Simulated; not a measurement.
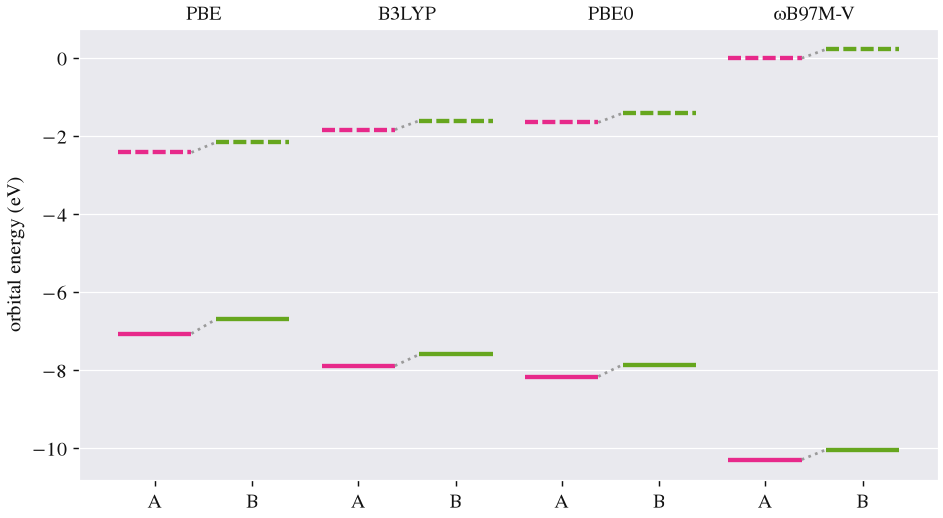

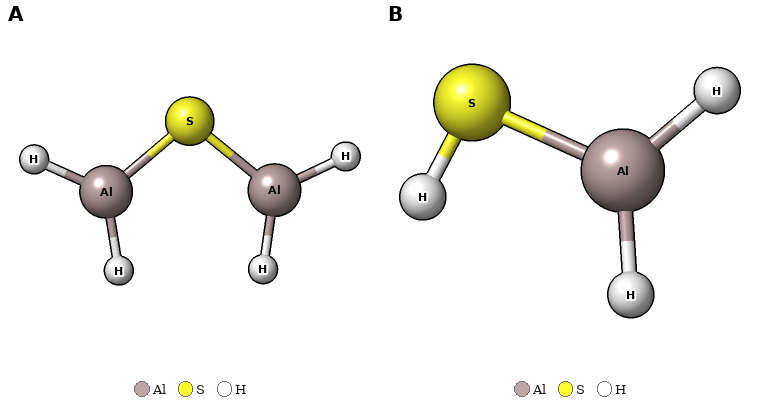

One change: A, Al₂H₄S (SMILES [AlH2][S][AlH2]), becomes B, AlH₃S (SMILES [AlH2][SH]). AlH₂ on S is replaced by H. HOMO (solid) and LUMO (dashed) computed in def2-TZVPP at PBE0-D4/def2-TZVP geometries, both minima by their frequencies, gas phase. Empty levels above zero depend strongly on the basis.

What does the change do to HOMO and LUMO?

PBE: the HOMO rises by 0.37 eV, the LUMO rises by 0.26 eV, and the separation goes from 4.64 to 4.54 eV. B3LYP: the HOMO rises by 0.29 eV, the LUMO rises by 0.23 eV, and the separation goes from 6.05 to 5.99 eV. PBE0: the HOMO rises by 0.30 eV, the LUMO rises by 0.24 eV, and the separation goes from 6.51 to 6.45 eV. ωB97M-V: the HOMO rises by 0.25 eV, the LUMO rises by 0.23 eV, and the separation goes from 10.29 to 10.26 eV.

Do the functionals agree on the effect?

They agree on the direction for both levels; the HOMO shift lies between 0.25 and 0.37 eV and the LUMO shift between 0.23 and 0.26 eV, while the separations themselves differ by up to 5.7 eV between functionals.
